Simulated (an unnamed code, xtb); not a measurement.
## Ligand exchange: SiH2(SH)2 + C3H4S → SiH(SH)3 + C3H4

Gas-phase species: SiH2(SH)2, singlet; C3H4S (2-propyne-1-thiol) `C#CCS`, singlet; SiH(SH)3, singlet; C3H4 `C#CC`, singlet. The partners trade H for SH: Si–H and C–SH bonds give way to Si–SH and C–H.

Shapes, held fixed at every level: PBE0-D4/def2-TZVP. Flexible molecules stand in one conformer, not always the lowest. Programs: unnamed code, xtb 6.7.1. The zero-point and thermal change to 298 K, harmonic and unscaled (PBE0-D4/def2-TZVP), is +5.7 kJ/mol.

```csv
level,kind,ΔH(298 K) (kJ/mol),less CCSD(T)/CBS estimate
GFN1-xTB,semi-empirical,-130.2,-9.4
HF/def2-SVP,Hartree–Fock,-114.2,+6.6
SPW92/def2-TZVPP,LDA,-122.8,-2.0
PBE-D4/def2-TZVPP,GGA,-122.7,-1.9
r2SCAN0-D4/def2-TZVPP,global hybrid,-126.2,-5.4
B2PLYP/def2-TZVPP,double hybrid,-117.9,+2.9
MP2/def2-TZVPP,perturbation theory,-122.2,-1.4
CCSD/def2-TZVPP,coupled cluster or CI,-115.7,+5.1
CCSD(T)/CBS estimate,coupled cluster or CI,-120.8,0.0
```

The highest level, CCSD(T)/CBS estimate, gives ΔH(298 K) = -120.8 kJ/mol; the levels span -130.2 to -114.2. The column of differences is taken from that level and isn't an error. No measured value is set beside it here. The CBS estimate extrapolates MP2 from def2-TZVPP and def2-QZVPP and adds CCSD(T) − MP2 in the triple-zeta set, cores frozen.

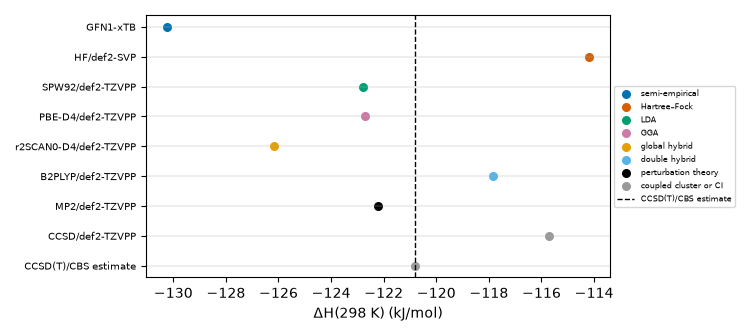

The values of the table, level by level.

The unnamed code was a development build.
